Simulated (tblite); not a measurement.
**CH₅O₂Sn: frequency calculation**

CH₅O₂Sn, multiplicity 2, SMILES C[O][SnH][OH], computed with GFN1-xTB, U-SCC (tblite 0.8.0).

The geometry was optimised with GFN1-xTB.

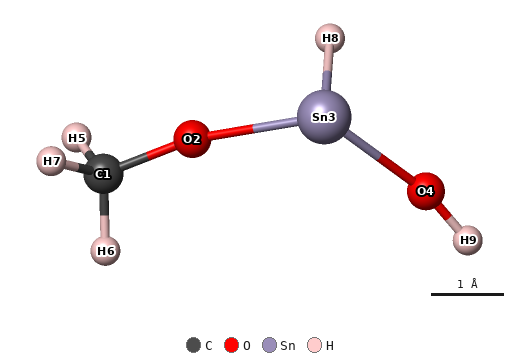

Figure 1. The structure (ball-and-stick view, seen on its broad side; atoms are numbered from 1 in the order of the input). Sticks mark near contacts. Bond lengths as drawn: C–H 1.10 Å, C–O 1.38 Å, H–O 0.95 Å, H–Sn 1.89 Å and O–Sn 1.99 to 2.01 Å.

Input file (script.py)
```python
"""GFN1-xTB harmonic vibrations"""
import json
import numpy as np
from tblite.interface import Calculator
from tblite.interface import symbols_to_numbers
from ase.data import atomic_masses

symbols = list(map(str, np.loadtxt("geom.xyz", skiprows=2, usecols=0, dtype=str, ndmin=1)))
numbers = np.array(symbols_to_numbers(symbols))
positions = np.loadtxt("geom.xyz", skiprows=2, usecols=(1, 2, 3), ndmin=2) / 0.52917721

calculator = Calculator("GFN1-xTB", numbers, positions, charge=0, uhf=1)
calculator.set("verbosity", 0)
calculator.set("accuracy", 0.01)
calculator.add("spin-polarization", 1.0)
res = calculator.singlepoint()
h = 0.005  # bohr
n = positions.size
H, D = np.zeros((n, n)), np.zeros((n, 3))
for a in range(n):
    g, d = [], []
    for sign in (1, -1):
        x = positions.ravel().copy()
        x[a] += sign * h
        calculator.update(x.reshape(-1, 3))
        y = calculator.singlepoint()
        g.append(y.get('gradient').ravel())
        d.append(y.get('dipole'))
    H[a], D[a] = (g[0] - g[1]) / (2 * h), (d[0] - d[1]) / (2 * h)
mass = np.repeat(atomic_masses[numbers], 3)
H = (H + H.T) / 2 / np.sqrt(np.outer(mass, mass))
# project out translations and rotations
com = positions - atomic_masses[numbers] @ positions / atomic_masses[numbers].sum()
T = [np.tile(v, len(numbers)) for v in np.eye(3)] + [np.cross(com, v).ravel() for v in np.eye(3)]
U, sv, _ = np.linalg.svd((np.array(T) * np.sqrt(mass)).T)
Q = U[:, (sv > 1e-3 * sv.max()).sum():]
w, V = np.linalg.eigh(Q.T @ H @ Q)
freq = np.sign(w) * np.sqrt(np.abs(w)) * 5140.487
inten = (((Q @ V).T / np.sqrt(mass)) @ D) ** 2
inten = inten.sum(axis=1) * 974.88
print(f"E = {res.get('energy'):.8f} Eh, max gradient {np.abs(res.get('gradient')).max():.2e} Eh/bohr")
print("mode   frequency/cm^-1   IR/(km/mol)")
for i, (v, s) in enumerate(zip(freq, inten), 1):
    print(f"{i:4d} {v:14.2f} {s:14.3f}")
zpe = freq[freq > 0].sum() / 2 / 219474.63
print(f"imaginary modes: {(freq < -10).sum()}, zero-point energy {zpe:.6f} Eh = {zpe * 2625.4996:.4f} kJ/mol")
out = {k: np.asarray(res.get(k)).tolist() for k in ("energy", "gradient", "charges", "dipole", "orbital-energies", "orbital-occupations")}
out.update(symbols=symbols, positions=(positions * 0.529177210903).tolist(), frequencies=freq.tolist(), intensities=inten.tolist(), zpe=zpe)
json.dump(out, open("results.json", "w"))
```

File geom.xyz
```
9
start geometry
C      0.220043     1.095331    -1.403563
O      0.507880     0.197574    -0.396361
Sn     0.847852    -0.739489     1.345812
O     -0.796471    -1.199346     2.363891
H     -0.054036     0.557478    -2.325568
H     -0.623310     1.750038    -1.136435
H      1.090109     1.728254    -1.638840
H      0.379395    -2.223428     0.281504
H     -1.571473    -1.166422     2.909560
```

Machine: 1 thread of Intel Xeon @ 2.50GHz (Skylake/Cascade Lake), 189 GiB of memory available, shared host.

Command:
```bash
python script.py
```

Output
```
E = -16.69114081 Eh, max gradient 9.53e-06 Eh/bohr
mode   frequency/cm^-1   IR/(km/mol)
   1          14.94          0.539
   2          62.83          1.259
   3         153.32         43.207
   4         165.67         34.226
   5         321.00         28.020
   6         338.58         58.264
   7         382.23        184.873
   8         399.56        146.055
   9         442.36        190.026
  10         528.97        131.715
  11        1151.13          8.718
  12        1191.27         11.580
  13        1199.68         17.904
  14        1254.30        123.765
  15        1448.36          1.258
  16        1475.64          6.439
  17        1484.00         20.313
  18        2935.11         50.383
  19        2947.92         52.880
  20        2960.35         45.030
  21        3795.21         52.023
imaginary modes: 0, zero-point energy 0.056162 Eh = 147.4543 kJ/mol
```

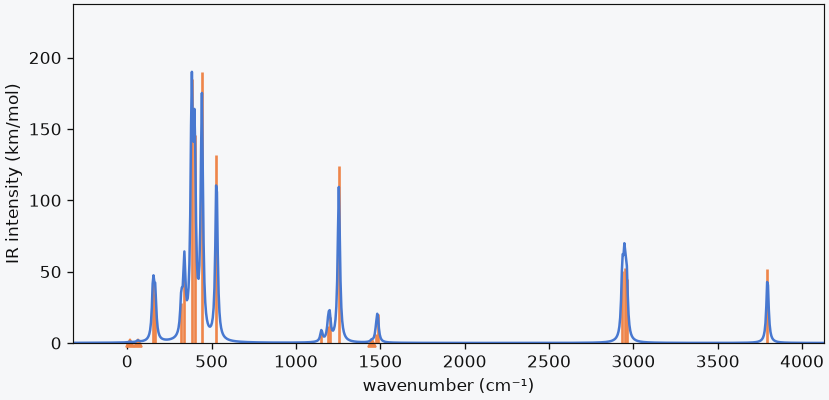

Figure 2. Harmonic infrared spectrum, unscaled: sticks (degenerate modes added up, dark ones marked on the axis) with a Lorentzian envelope of 16 cm⁻¹ full width, scaled to the tallest stick. 21 modes from 15 to 3795 cm⁻¹, none imaginary. The strongest line is at 442 cm⁻¹ (190 km/mol).

Summary

```csv
quantity,value
outcome,converged
total energy,−16.691141 hartree
basis functions,31
largest force,0.001 eV/Å
zero-point energy,0.056162 hartree
dipole moment,1.97 D
"wavenumbers, lowest and highest",15 and 3795 cm⁻¹
wall time,1.4 s
peak memory,0.068 GiB
```
